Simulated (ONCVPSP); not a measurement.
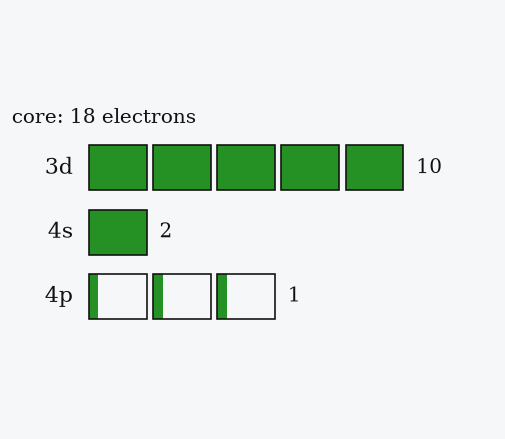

The valence shells of the reference configuration: a box for each of the 2l + 1 orbitals, shaded by the share of the shell that is filled, with the electron count at the right.

# Pseudopotential generation, with input and output: Ga

- system: gallium (Ga, Z = 31), core [Ar], reference valence 3d10 4s2 4p1, valence charge 13.
- method: ONCV potential, PW91, scalar-relativistic, made with ONCVPSP 4.0.1

**Input file**
```
# ATOM AND REFERENCE CONFIGURATION
# atsym  z   nc   nv     iexc    psfile
  Ga 31.00    5    3  -109134      upf
#
#   n    l    f
    1    0    2.00
    2    0    2.00
    2    1    6.00
    3    0    2.00
    3    1    6.00
    3    2   10.00
    4    0    2.00
    4    1    1.00
#
# PSEUDOPOTENTIAL AND OPTIMIZATION
# lmax
    2
#
#   l,   rc,      ep,       ncon, nbas, qcut
    0    1.75    0.00    4    9    4.70
    1    2.55    0.00    5    8    3.60
    2    0.90    0.00    4    8   19.70
#
# LOCAL POTENTIAL
# lloc, lpopt,  rc(5),   dvloc0
    4    5    0.90    3.00
#
# VANDERBILT-KLEINMAN-BYLANDER PROJECTORs
# l, nproj, debl
    0    2    2.70
    1    2    2.60
    2    2    2.40
#
# MODEL CORE CHARGE
# icmod, fcfact, rcfact
    0    0.00    0.00
#
# LOG DERIVATIVE ANALYSIS
# epsh1, epsh2, depsh
   -2.00    5.00    0.02
#
# OUTPUT GRID
# rlmax, drl
    6.00    0.01
#
# TEST CONFIGURATIONS
# ncnf
    4
# nvcnf
#   n    l    f
    3
    3    2   10.00
    4    0    2.00
    4    1    0.00
#
    3
    3    2   10.00
    4    0    1.00
    4    1    0.00
#
    3
    3    2   10.00
    4    0    0.00
    4    1    0.00
#
    3
    3    2    9.00
    4    0    0.00
    4    1    0.00
#
```

Launched with:
```bash
oncvpsp.x < Ga.dat > Ga.out
```

**Log (extracts)**
```
ONCVPSP  (Optimized Norm-Conservinng Vanderbilt PSeudopotential)
scalar-relativistic version 4.0.1

#   n    l    f        energy (Ha)
    1    0    2.00    -3.7601767E+02
    2    0    2.00    -4.6399358E+01
    2    1    6.00    -4.0398744E+01
    3    0    2.00    -5.4433377E+00
    3    1    6.00    -3.6348976E+00
    3    2   10.00    -7.0690597E-01
    4    0    2.00    -3.3156352E-01
    4    1    1.00    -9.6237177E-02

Reference configufation results
  iterations    29
  all-electron total energy (Ha)   -1.94438896D+03

Begin loop to  construct optimized pseudo wave functions
and semi-local pseudopoentials for all angular momenta

   Wellstate for l =  0  n =  6
     eigenvalue =   2.3684
     asymptotic potential =   2.8684
     half-point radius =  3.6542

Calculating optimized projector #   1

 for l=   0

    Fraction of norm inside rc  0.281648
    Optimizing pswf for qcut=   4.69 a_B^-1,  ecut=  11.01 Ha
    Residual kinetic energy error=  3.07D-05 Ha
 ERROR pspot:  first pseudo wave function has node,          program will stop
 ERROR pspot: try changing psp parameters for this l
```

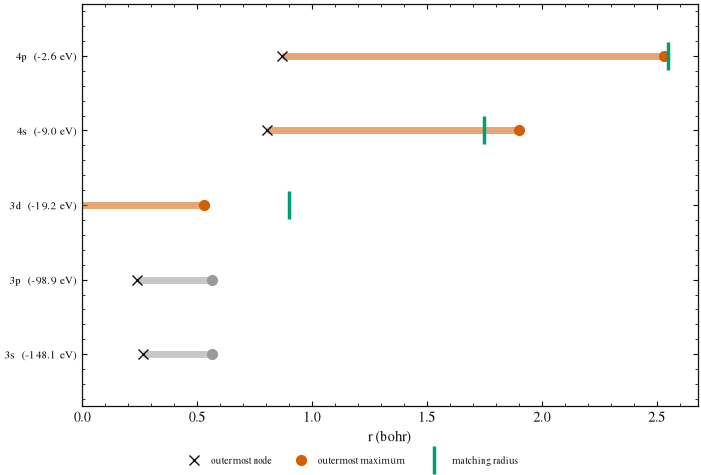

Outer shells of the all-electron reference atom: each bar runs from the outermost node (or the nucleus) to the outermost maximum of u(r); the tick is the radius chosen for the pseudo-wave. Shells without a tick have no pseudo-wave of their own. Levels, nodes and maxima are from ld1.x, scalar-relativistic.

- Radii against the shells: 3d: 0.90 bohr, outside the maximum; 4s: 1.75 bohr, between node and maximum; 4p: 2.55 bohr, outside the maximum.

**Outcome**

| quantity | value |
| --- | --- |
| outcome | ended with an error |
| hardware | 1 CPU thread, shared host |

**Diagnosis**

The generator stopped with the message “ERROR pspot: first pseudo wave function has node, program will stop”. In words: the optimised pseudo-wave of the first projector has a node, so the radial equation cannot be inverted for a potential. It was at work on the s channel when it stopped.

Cost: the ONCVPSP run behind this lasted 0.33 s of wall time on one thread (processor not recorded).
